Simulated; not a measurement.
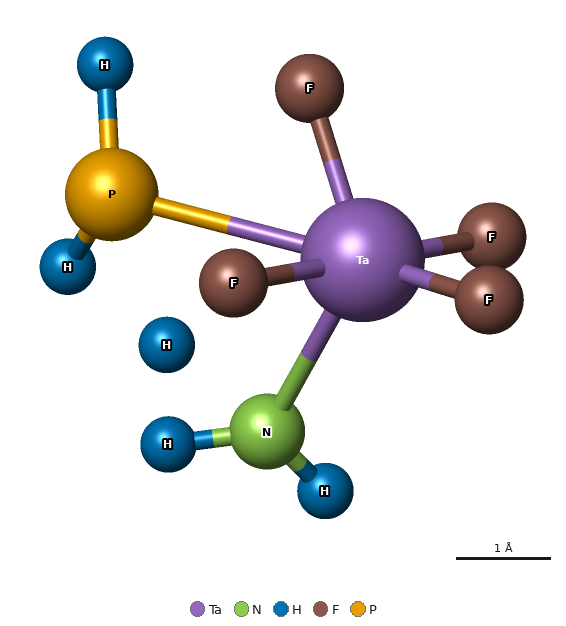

**Figure 1.** The starting structure (ball-and-stick view, seen at a tilt). Sticks mark near contacts.

# Geometry relaxation of TaPNH5F4 (part 1 of 2)

System: TaPNH5F4.
Method: RHF/def2-SVP.

The input holds or restrains some coordinates. It belongs to a series of runs on one base structure; here: pulled along the bonds that form and break, towards end A.

## The input
```yaml
crystal:
  periodic: [false, false, false]
  atoms:
    - { symbol: Ta, position_ang: [0.0, 0.0, 0.0] }
    - { symbol: "N", position_ang: [2.51, 0.0, 0.0] }
    - { symbol: H, position_ang: [3.04, -0.5118, 0.762] }
    - { symbol: H, position_ang: [3.04, 0.5118, -0.762] }
    - { symbol: F, position_ang: [0.0, 0.0, 1.93] }
    - { symbol: F, position_ang: [0.0, 0.0, -1.93] }
    - { symbol: F, position_ang: [-0.965, 1.6714, 0.0] }
    - { symbol: F, position_ang: [-0.965, -1.6714, 0.0] }
    - { symbol: P, position_ang: [0.8892, -2.2651, 1.4252] }
    - { symbol: H, position_ang: [0.0933, -3.3878, 1.0754] }
    - { symbol: H, position_ang: [2.2461, -2.5276, 1.0992] }
    - { symbol: H, position_ang: [2.1981, -1.171, 0.7368] }
basis:
  gaussian: { orbitals: def2-SVP }
hamiltonian:
  xc: hf
relax:
  f_tol: 0.15
  max_steps: 25
  restrain:
    - { distance: [0, 8], at: 3.72, k: 30.0 }
    - { distance: [11, 1], at: 2.26, k: 30.0 }
    - { distance: [0, 1], at: 2.16, k: 30.0 }
    - { distance: [11, 8], at: 1.42, k: 30.0 }
output:
  orbitals: {}
```

Machine: 4 threads of Arm Neoverse V2, 24 GiB of memory available, shared host.

Launch command:
```bash
dft run input.yaml --threads 4 --pin off --max-ram 5120MiB --backend cpu --events-out ev --progress --plain --runs-dir out
```

## What the program printed
```
The last accepted step is kept in [file] (removed where the run ends without a failure and the disk answers)
Engine: dft, aarch64-unknown-linux-gnu
Functional definition: HF
  exchange = exact_x
  correlation = 0
1517 factors; integrals over basis functions are off by at most 3.6e-4 eV
mean field evaluation 1: about -23166.3514 eV, gradient 6.9e1 eV
mean field evaluation 2: about -23166.5436 eV, gradient 7.0e1 eV
mean field evaluation 4: about -23176.5735 eV, gradient 4.4e0 eV
mean field evaluation 8: about -23176.7188 eV, gradient 8.4e-1 eV
mean field evaluation 16: about -23156.4347 eV, gradient 7.3e1 eV
mean field evaluation 32: about -23168.5892 eV, gradient 6.7e1 eV
mean field -23176.72538444 eV, -851.7289481296 hartree, gradient 3.0e-5 eV, S^2 0.000000; 0 other end points of the search recorded, 0 dependent functions left out
the calculation of the forces begins
reference -23176.72538444 eV, -851.7289481296 hartree; 38, 38 occupied and 107, 107 virtual orbitals, 1517 factors
relax step   1: F+E_penalty+E_count = -23176.72538444 eV  Δ(F+E_penalty+E_count) = +0.000e0 eV  max|allowed force component| = 3.441e0 eV/Å  E_restraint = 27.25635244 eV  max|allowed force component, restraints' pulls added| = 2.892e1 eV/Å  Δτ_max = 0.0000 Å  (68 SCF iters, accepted)
  distance Ta 0 - P 8 = 2.8200 Å
  distance H 11 - N 1 = 1.4182 Å
  distance Ta 0 - N 1 = 2.5100 Å
  distance H 11 - P 8 = 1.8396 Å
these checks for a lower state are left out or cut short: starts, cluster_reference, orbital_swaps, neighbouring_geometries, increment
1517 factors; integrals over basis functions are off by at most 6.3e-4 eV
mean field -23177.72051753 eV, -851.7655185959 hartree, gradient 2.0e-5 eV, S^2 0.000000; 0 other end points of the search recorded, 0 dependent functions left out
[... from here on the field's lines of each further geometry are left out, up to the last ...]
relax step   2: F+E_penalty+E_count = -23177.72051753 eV  Δ(F+E_penalty+E_count) = -9.951e-1 eV  max|allowed force component| = 4.221e0 eV/Å  E_restraint = 13.40533275 eV  max|allowed force component, restraints' pulls added| = 2.103e1 eV/Å  Δτ_max = 0.1948 Å  (46 SCF iters, accepted)
relax step   3: F+E_penalty+E_count = -23178.94532767 eV  Δ(F+E_penalty+E_count) = -1.225e0 eV  max|allowed force component| = 4.979e0 eV/Å  E_restraint = 5.11272475 eV  max|allowed force component, restraints' pulls added| = 1.072e1 eV/Å  Δτ_max = 0.1948 Å  (45 SCF iters, accepted)
relax step   4: F+E_penalty+E_count = -23181.00161687 eV  Δ(F+E_penalty+E_count) = -2.056e0 eV  max|allowed force component| = 4.522e0 eV/Å  E_restraint = 1.12399528 eV  max|allowed force component, restraints' pulls added| = 4.881e0 eV/Å  Δτ_max = 0.1949 Å  (46 SCF iters, accepted)
relax step   5: F+E_penalty+E_count = -23183.26061106 eV  Δ(F+E_penalty+E_count) = -2.259e0 eV  max|allowed force component| = 2.487e0 eV/Å  E_restraint = 0.12438559 eV  max|allowed force component, restraints' pulls added| = 2.754e0 eV/Å  Δτ_max = 0.1941 Å  (43 SCF iters, accepted)
relax step   6: F+E_penalty+E_count = -23184.21899736 eV  Δ(F+E_penalty+E_count) = -9.584e-1 eV  max|allowed force component| = 1.924e0 eV/Å  E_restraint = 0.06597763 eV  max|allowed force component, restraints' pulls added| = 1.403e0 eV/Å  Δτ_max = 0.1950 Å  (39 SCF iters, accepted)
relax step   7: F+E_penalty+E_count = -23184.71348780 eV  Δ(F+E_penalty+E_count) = -4.945e-1 eV  max|allowed force component| = 2.071e0 eV/Å  E_restraint = 0.08911558 eV  max|allowed force component, restraints' pulls added| = 8.370e-1 eV/Å  Δτ_max = 0.1948 Å  (39 SCF iters, accepted)
relax step   8: F+E_penalty+E_count = -23184.90988738 eV  Δ(F+E_penalty+E_count) = -1.964e-1 eV  max|allowed force component| = 2.221e0 eV/Å  E_restraint = 0.11409717 eV  max|allowed force component, restraints' pulls added| = 7.188e-1 eV/Å  Δτ_max = 0.1949 Å  (39 SCF iters, accepted)
relax step   9: F+E_penalty+E_count = -23185.01187282 eV  Δ(F+E_penalty+E_count) = -1.020e-1 eV  max|allowed force component| = 2.484e0 eV/Å  E_restraint = 0.12597452 eV  max|allowed force component, restraints' pulls added| = 2.510e-1 eV/Å  Δτ_max = 0.2000 Å  (39 SCF iters, accepted)
relax step  10: F+E_penalty+E_count = -23185.04300387 eV  Δ(F+E_penalty+E_count) = -3.113e-2 eV  max|allowed force component| = 2.526e0 eV/Å  E_restraint = 0.13242025 eV  max|allowed force component, restraints' pulls added| = 1.301e-1 eV/Å  Δτ_max = 0.0693 Å  (39 SCF iters, accepted)
relax step  11: F+E_penalty+E_count = -23185.07454133 eV  Δ(F+E_penalty+E_count) = -3.154e-2 eV  max|allowed force component| = 2.528e0 eV/Å  E_restraint = 0.14129751 eV  max|allowed force component, restraints' pulls added| = 5.103e-1 eV/Å  Δτ_max = 0.1965 Å  (39 SCF iters, accepted)
relax step  12: F+E_penalty+E_count = -23185.10462641 eV  Δ(F+E_penalty+E_count) = -3.009e-2 eV  max|allowed force component| = 2.501e0 eV/Å  E_restraint = 0.13537383 eV  max|allowed force component, restraints' pulls added| = 1.950e-1 eV/Å  Δτ_max = 0.2000 Å  (38 SCF iters, accepted)
relax step  13: F+E_penalty+E_count = -23185.11693245 eV  Δ(F+E_penalty+E_count) = -1.231e-2 eV  max|allowed force component| = 2.573e0 eV/Å  E_restraint = 0.13167000 eV  max|allowed force component, restraints' pulls added| = 3.236e-1 eV/Å  Δτ_max = 0.1970 Å  (39 SCF iters, accepted)
relax step  14: F+E_penalty+E_count = -23185.12588229 eV  Δ(F+E_penalty+E_count) = -8.950e-3 eV  max|allowed force component| = 2.554e0 eV/Å  E_restraint = 0.13062003 eV  max|allowed force component, restraints' pulls added| = 3.629e-1 eV/Å  Δτ_max = 0.1899 Å  (39 SCF iters, accepted)
the calculation of the forces begins
reference -23185.13192272 eV, -852.0378827132 hartree; 38, 38 occupied and 107, 107 virtual orbitals, 1517 factors
relax step  15: F+E_penalty+E_count = -23185.13192272 eV  Δ(F+E_penalty+E_count) = -6.040e-3 eV  max|allowed force component| = 2.566e0 eV/Å  E_restraint = 0.12730381 eV  max|allowed force component, restraints' pulls added| = 1.002e-1 eV/Å  Δτ_max = 0.1473 Å  (38 SCF iters, accepted)
```

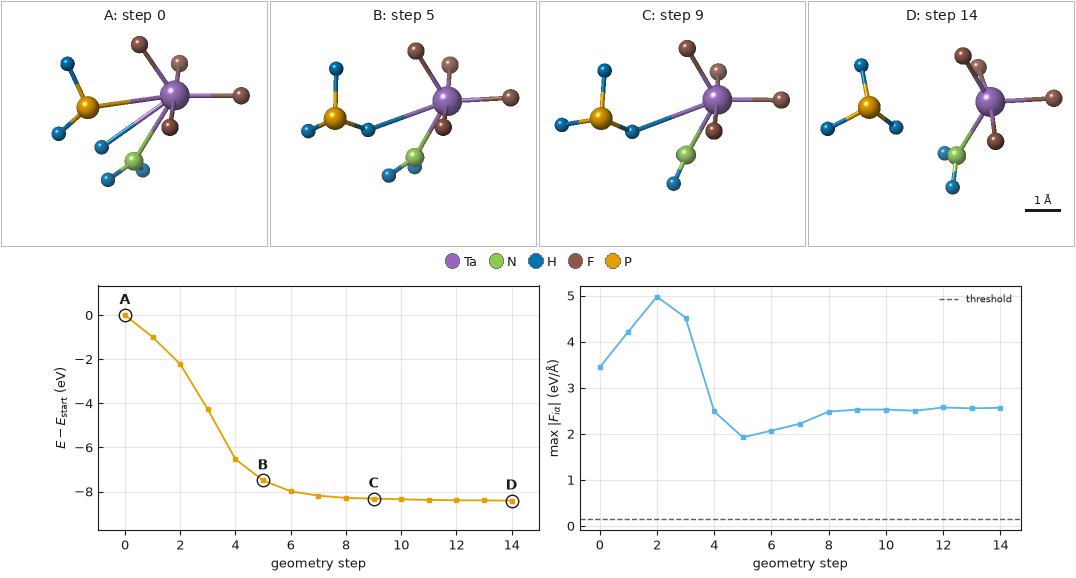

**Figure 2.** Frames of the restrained relaxation (ball-and-stick view, seen at a tilt) above the curves, on which the letters mark them (the first geometry is step 0 here and step 1 in the log).

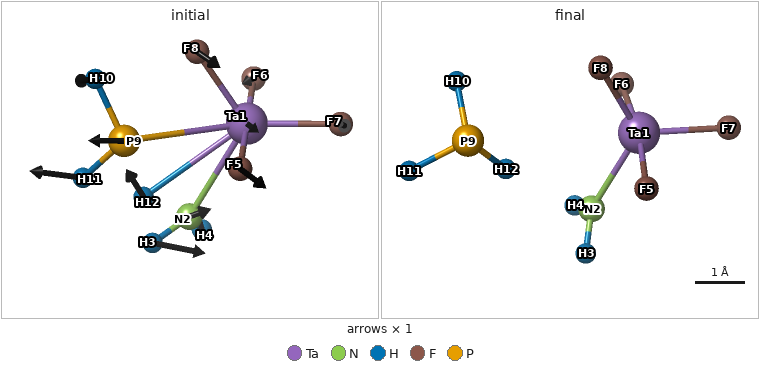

**Figure 3.** Before (left) and after (right) the restrained relaxation, at one scale (ball-and-stick view, seen at a tilt). The black arrows give the displacements, at true length. The largest move after the best rigid fit is that of H11, 1.20 Å. By element the largest moves are H 1.20 Å, P 0.74 Å, F 0.72 Å, N 0.50 Å, Ta 0.31 Å. Among the contacts that change: Ta1–P9 2.820 → 3.734 Å, Ta1–N2 2.510 → 2.071 Å, P9–H12 1.840 → 1.418 Å, Ta1–H12 2.597 → 2.836 Å. New bonds form: P9–H12 (1.84 → 1.42 Å). Bonds break: Ta1–P9 (2.82 → 3.73 Å). Among the angles that change: H10–P9–H11 109.4° → 95.9°, F5–Ta1–F6 180.0° → 172.1°, H3–N2–H4 120.0° → 112.9°. The energy falls by 8.407 eV in 14 geometry steps. Largest force component: 3.4 eV/Å at the start, 2.6 eV/Å at the end. (Atoms are counted from 1 in the order of the input.)

```
  distance Ta 0 - P 8 = 3.7345 Å
  distance H 11 - N 1 = 2.2773 Å
  distance Ta 0 - N 1 = 2.0707 Å
  distance H 11 - P 8 = 1.4183 Å
1517 factors; integrals over basis functions are off by at most 6.5e-4 eV
mean field -23185.13192272 eV, -852.0378827132 hartree, gradient 1.7e-5 eV, S^2 0.000000; 1 other end points of the search recorded, 0 dependent functions left out
the calculation of the forces begins
reference -23185.13192272 eV, -852.0378827132 hartree; 38, 38 occupied and 107, 107 virtual orbitals, 1517 factors
Total energy: -23185.13192272 eV, -852.0378827132 hartree
Atom 0 at     0.037067     0.302235     0.027631 Å, force     2.549639     0.481100    -0.186185 eV/Å
Atom 1 at     2.107743     0.307130     0.021310 Å, force    -2.566401     0.502425    -0.138984 eV/Å
Atom 2 at     2.670849     0.549027     0.816829 Å, force    -0.040789    -0.037927    -0.006567 eV/Å
Atom 3 at     2.651382     0.130007    -0.803089 Å, force     0.006589    -0.020698    -0.016182 eV/Å
Atom 4 at     0.142552     0.701292     1.858004 Å, force    -0.000453     0.013187     0.009228 eV/Å
Atom 5 at     0.170776    -0.196409    -1.779734 Å, force     0.001684    -0.017080    -0.013551 eV/Å
Atom 6 at    -0.801484     1.906065    -0.377812 Å, force     0.000964    -0.047326     0.012955 eV/Å
Atom 7 at    -1.066836    -1.162567     0.352554 Å, force    -0.012960    -0.036761     0.009903 eV/Å
Atom 8 at     1.225851    -2.915068     1.504855 Å, force     0.146305    -0.298648     0.166613 eV/Å
Atom 9 at     0.731766    -3.550730     0.347970 Å, force    -0.013393    -0.049008    -0.022283 eV/Å
Atom 10 at     2.447186    -3.623892     1.548204 Å, force     0.001310    -0.007481    -0.009951 eV/Å
Atom 11 at     1.769848    -1.798591     0.819879 Å, force    -0.072497    -0.481782     0.195005 eV/Å
Dipole moment:     0.554788     0.001235    -0.126342 e Å
```

## Trajectory as extended XYZ (Å, eV, eV/Å), 15 frames, from step=1 to step=15
```
12
Properties=species:S:1:pos:R:3:forces:R:3 step=1 energy=-23176.72538
Ta    0.0000    0.0000    0.0000    2.7972  -3.2427   1.1875
N     2.5100    0.0000    0.0000   -3.2865   0.1403   0.8394
H     3.0400   -0.5118    0.7620    1.6413   2.9596  -0.8547
H     3.0400    0.5118   -0.7620   -0.1900  -2.0474   1.7712
F     0.0000    0.0000    1.9300   -1.2009   2.7119  -1.2370
F     0.0000    0.0000   -1.9300    0.3284   0.0365   1.7230
F    -0.9650    1.6714    0.0000    0.9332  -1.6195   0.2656
F    -0.9650   -1.6714    0.0000   -1.7225   2.9112  -1.3544
P     0.8892   -2.2651    1.4252    1.2599  -0.1224   2.4432
H     0.0933   -3.3878    1.0754    1.1522   0.0629  -1.3652
H     2.2461   -2.5276    1.0992    0.7126  -1.2072   0.0223
H     2.1981   -1.1710    0.7368   -2.4247  -0.5831  -3.4411
12
Properties=species:S:1:pos:R:3:forces:R:3 step=2 energy=-23177.72052
Ta    0.0379    0.0897   -0.0579    3.0029  -4.0696   3.6312
N     2.4496    0.0889   -0.0304   -1.8644  -0.5303   1.3160
H     3.0313   -0.4757    0.7363   -0.9324   3.1649  -2.5646
H     3.0416    0.5043   -0.7606   -0.3069  -0.5963   0.8183
F    -0.0096    0.0262    1.9078   -0.7776   1.8846  -2.3515
F     0.0038    0.0026   -1.9287    0.1344   0.2218   0.4358
F    -0.9629    1.6700    0.0015    0.6398  -0.7966  -0.2106
F    -0.9692   -1.6296   -0.0109    0.2334   3.6713  -1.0162
P     0.9875   -2.3669    1.5205    0.8293   0.7156   3.1222
H     0.1060   -3.3897    1.0621    1.1663   0.3412  -1.7058
H     2.2721   -2.5455    1.0957    2.0963  -2.5927   0.0222
H     2.0986   -1.3256    0.8013   -4.2210  -1.4137  -1.4970
12
Properties=species:S:1:pos:R:3:forces:R:3 step=3 energy=-23178.94533
Ta    0.0822    0.1626   -0.0878    2.9589  -4.9790   4.1319
N     2.4034    0.1785   -0.0657   -1.7617  -1.7992   2.6875
H     3.0043   -0.4385    0.6957   -2.1648   3.3435  -3.0711
H     3.0400    0.5111   -0.7619   -0.0565   0.2470  -0.3394
F    -0.0145    0.0401    1.8790   -0.3436   1.3581  -2.5741
F     0.0037    0.0063   -1.9295    0.0495   0.2959  -0.2886
F    -0.9581    1.6675   -0.0047    0.1323   0.3811  -0.3662
F    -0.9525   -1.5860   -0.0198    1.2072   3.8305  -0.7683
P     1.0637   -2.4523    1.6176    0.1271   0.3089   3.0233
H     0.1189   -3.3820    1.0416    1.3360   0.8159  -1.3669
H     2.3001   -2.5848    1.0981    2.6325  -3.4580  -0.2124
H     1.9954   -1.4740    0.8740   -4.1169  -0.3447  -0.8555
12
Properties=species:S:1:pos:R:3:forces:R:3 step=4 energy=-23181.00162
Ta    0.1358    0.2066   -0.1021    2.0027  -4.5223   3.3622
N     2.3457    0.2361   -0.0742   -0.9682  -1.6994   1.9462
H     2.9502   -0.3743    0.6401   -2.3456   2.6853  -2.2980
H     3.0210    0.5217   -0.7691   -0.6259   0.2645  -0.2268
F    -0.0138    0.0602    1.8279    0.0402   0.9204  -1.8634
F     0.0040    0.0150   -1.9381    0.1146   0.3570  -0.4642
F    -0.9507    1.6798   -0.0171    0.1773   0.6266  -0.4223
F    -0.9126   -1.5068   -0.0327    1.4612   3.2080  -0.5741
P     1.1437   -2.5721    1.7489    0.0616  -0.0051   1.4121
H     0.1486   -3.3585    1.0154    1.4959   0.9820  -0.4946
H     2.3473   -2.6785    1.0987    1.8731  -3.4027  -0.2004
H     1.8674   -1.5807    0.9387   -3.2869   0.5858  -0.1767
```

The run behind this (12 atoms in its input) took 25 s of wall time on 4 threads of Arm Neoverse V2. The machine was shared, so the time is rough. The program was a development build.
